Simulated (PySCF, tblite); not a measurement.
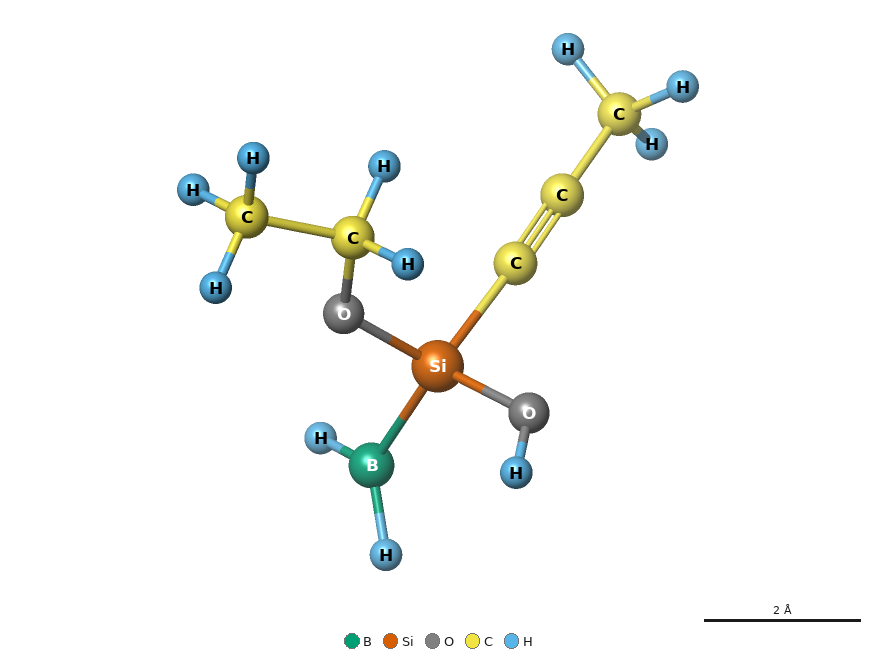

Rendered structure (ball-and-stick style). Multiple sticks mark multiple bonds (one Kekulé form).

The computed structure is the end point of a GFN2-xTB optimisation. A GFN2-xTB frequency run at this geometry shows a minimum.

Question: What is the molecular formula?

Answer: C5H11BO2Si, 20 atoms: 5 carbon, 11 hydrogen, 1 boron, 2 oxygen and 1 silicon.

Question: Describe its rings.

Answer: It has no ring.

Question: Name functional groups in it.

Answer: Among them: alkyne, Si–O bond, B–H bond.

Question: What is its SMILES?

Answer: B[Si@@](O)(C#CC)OCC

Question: What is the point group of this geometry?

Answer: C1.

The parts below concern this one geometry. Atoms keep their numbers from picture to picture.

### Charges

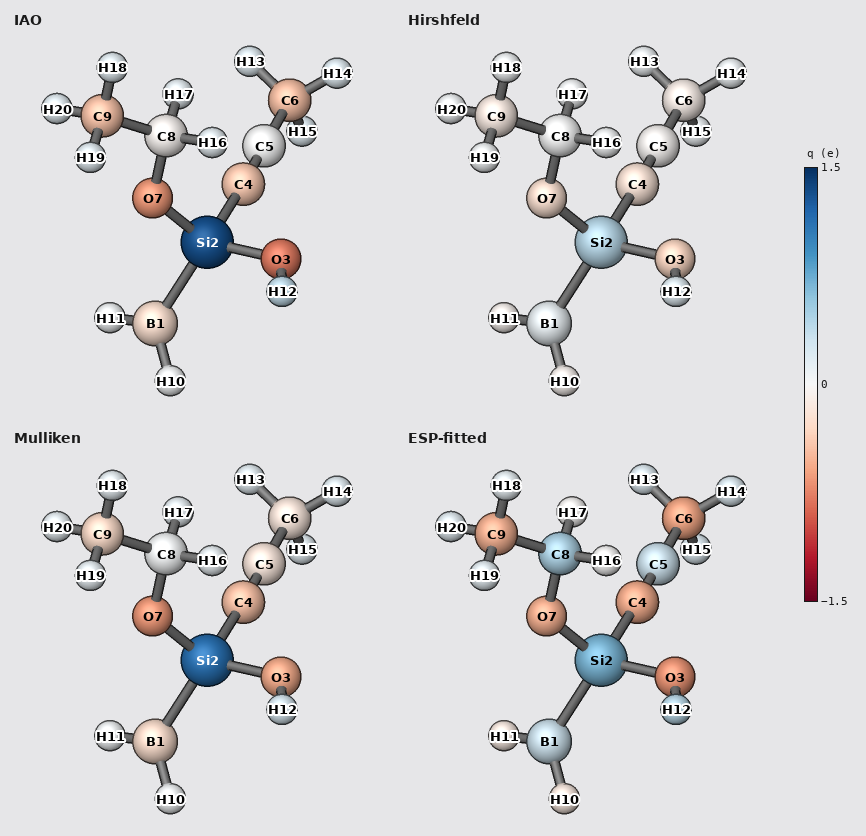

Atomic charges of one calculation by 4 schemes, on one colour scale. A GFN2-xTB frequency run at this geometry shows a minimum. Method: PBE0/pcSseg-1 (PySCF 2.14.0).

Question: On which atom do the schemes disagree most?

Answer: On Si2 (from 0.42 to 1.32 e).

List the charges (e), one line for each set of equivalent atoms.

| atom | IAO | Hirshfeld | Mulliken | ESP-fitted |
| --- | --- | --- | --- | --- |
| B1 | −0.24 | 0.10 | −0.26 | 0.31 |
| Si2 | 1.32 | 0.42 | 1.14 | 0.68 |
| O3 | −0.78 | −0.31 | −0.55 | −0.66 |
| C4 | −0.40 | −0.19 | −0.44 | −0.55 |
| C5 | 0.00 | −0.03 | −0.16 | 0.31 |
| C6 | −0.44 | −0.09 | −0.16 | −0.58 |
| O7 | −0.65 | −0.23 | −0.65 | −0.53 |
| C8 | −0.04 | 0.01 | 0.02 | 0.46 |
| C9 | −0.42 | −0.12 | −0.27 | −0.52 |
| H10 | 0.03 | −0.05 | 0.04 | −0.14 |
| H11 | 0.04 | −0.05 | 0.05 | −0.13 |
| H12 | 0.36 | 0.17 | 0.24 | 0.40 |
| H13 | 0.17 | 0.06 | 0.15 | 0.18 |
| H14 | 0.17 | 0.06 | 0.15 | 0.20 |
| H15 | 0.17 | 0.06 | 0.15 | 0.19 |
| H16 | 0.12 | 0.03 | 0.10 | −0.01 |
| H17 | 0.13 | 0.03 | 0.11 | −0.01 |
| H18 | 0.14 | 0.04 | 0.11 | 0.12 |
| H19 | 0.14 | 0.04 | 0.11 | 0.14 |
| H20 | 0.15 | 0.04 | 0.12 | 0.14 |

### Electronic properties

A GFN2-xTB frequency run at this geometry shows a minimum. Properties computed with PBE0/pcSseg-1, gas phase (PySCF 2.14.0).

Question: What is the LUMO energy (Kohn–Sham orbital)?

Answer: −2.45 eV.

Question: What is the dipole moment?

Answer: 0.47 D.

Question: Estimate the HOMO energy (Kohn–Sham orbital).

Answer: −7.50 eV.

### NMR shielding

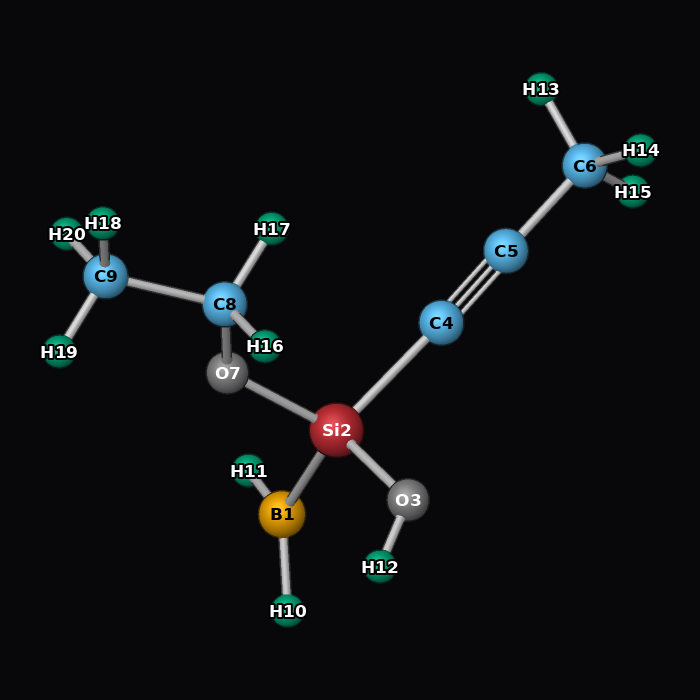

The questions are on isotropic NMR shieldings of the C atoms. A GFN2-xTB frequency run at this geometry shows a minimum. Method: GIAO PBE0/pcSseg-1 NMR shielding, non-relativistic, gas phase (PySCF 2.14.0).

Give the isotropic NMR shieldings of the C atoms atom by atom.

```tsv
atom	σ (ppm)
C4	99.8
C5	78.3
C6	181.1
C8	126.9
C9	166.6
```

Mulliken values depend strongly on the basis set and can even reverse the polarity of a bond. The geometry is semi-empirical. Around B, Si such bond lengths and angles can be off by a tenth of an ångström or more and by several degrees, and values that hang on the shape move with them.

Wall-clock times with 20 atoms in the input: PBE0/pcSseg-1 NMR shielding in PySCF, 60 s, on one thread of Arm Neoverse V1. The hosts were shared, so the times are rough.
